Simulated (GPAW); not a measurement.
# Full monolayers on Ta(110): dipole and work function

One adsorbate to each surface atom of Ta(110). How do the overlayers move the work function, and does the slab's dipole account for it?

**Method.** GPAW 26.7.0, plane waves with PAW setups, PBE; 4 layers of Ta at the tabulated lattice constant, the lower ones held, adsorbate and upper ones relaxed in a 1×1 cell of 7.747 Å², a dipole layer in the vacuum. The dipole counts positive along the outward normal of the covered face; e/ε0 = 180.95 V Å.

What came out, but for one run:

| adsorbate | height (Å) | dipole (e Å) | bare face (eV) | covered face (eV) |
| --- | --- | --- | --- | --- |
| O | 1.73 | −0.1637 | 4.78 | 8.60 |
| C | 1.99 | −0.0915 | 4.77 | 6.90 |
| N | 0.91 | −0.0337 | 4.81 | 5.59 |
| Si | 2.11 | −0.0220 | 4.78 | 5.29 |
| H | 1.05 | 0.0185 | 4.78 | 4.35 |
| Li | 2.75 | 0.0488 | 4.80 | 3.66 |
| OH | 1.89 | 0.1346 | 4.79 | 1.65 |
| S | 1.75 | −0.0262 | 4.78 | ? |

To predict: What is the work function of the face covered with S?

A: A layer of dipoles p on area A makes a potential step of −e p/(ε0 A), so the covered face lies above the bare one by 180.95 × 0.0262 / 7.747 = 0.61 eV, which gives 4.78 + 0.61 = 5.39 eV; the run gives 5.40 eV. Over the whole set the covered face runs from 8.60 eV (O) to 1.65 eV (OH), while the bare lower face stays between 4.77 and 4.81 eV. Among the 7 single atoms the step follows the electronegativity loosely (r = 0.82); OH stands apart, since a molecule brings its own dipole. The agreement is built in: with a dipole layer the step equals the dipole term up to numerical noise, so it checks the arithmetic, not the physics. H moves the work function against the sign that electronegativity suggests: at a full monolayer the height of the layer and the charge pushed back into the metal count as much as the charge that the atom draws.

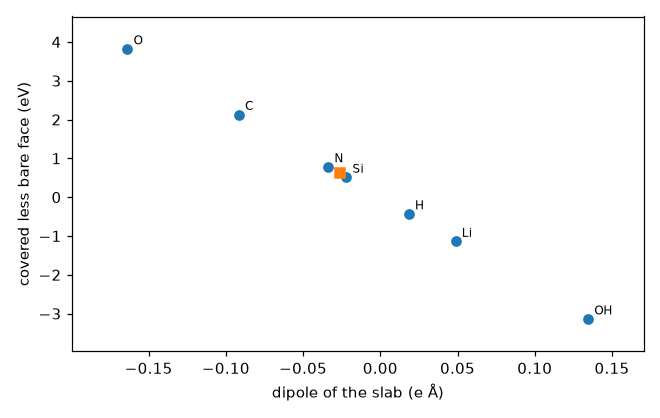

Step between the faces against the dipole; the square is the withheld run.

**Limits.** One starting site was tried for each adsorbate, and a full monolayer is often more than a real surface holds. 4 layers are thin, so the bare face feels the overlayer. No run was spin-polarised, so magnetic states weren't tested.

Measured cost of this study's runs, whether or not they are used above (GPAW, PBE, k-mesh 12×12), on shared hosts:

| run | formula | atoms | cutoff | hardware | runs | wall time |
| --- | --- | --- | --- | --- | --- | --- |
| relaxation | Ta4H; Ta4Si | 5 | 400 eV to 500 eV | 1 thread of Arm Neoverse V2 | 2 | 46 min to 1.7 h each |
| whole script | Ta4H; Ta4Si | 5 | 400 eV to 500 eV | 1 thread of Arm Neoverse V2 | 2 | 4 to 7.7 min each |
| relaxation | various | 5 to 6 | 400 eV to 500 eV | 1 thread of Arm Neoverse V1 | 4 | 90 min to 2.2 h each |
| whole script | various | 5 to 6 | 400 eV to 500 eV | 1 thread of Arm Neoverse V1 | 4 | 4.5 to 6.5 min each |
| relaxation | Ta4C | 5 | 500 eV | 1 thread of Intel Xeon Platinum 8375C at 2.90GHz (Ice Lake) | 1 | 40 min |
| whole script | Ta4C | 5 | 500 eV | 1 thread of Intel Xeon Platinum 8375C at 2.90GHz (Ice Lake) | 1 | 3.1 min |
| relaxation | LiTa4 | 5 | 400 eV | 1 thread of Intel Xeon Platinum 8259CL at 2.50GHz (Skylake/Cascade Lake) | 1 | 79 min |
| whole script | LiTa4 | 5 | 400 eV | 1 thread of Intel Xeon Platinum 8259CL at 2.50GHz (Skylake/Cascade Lake) | 1 | 10 min |
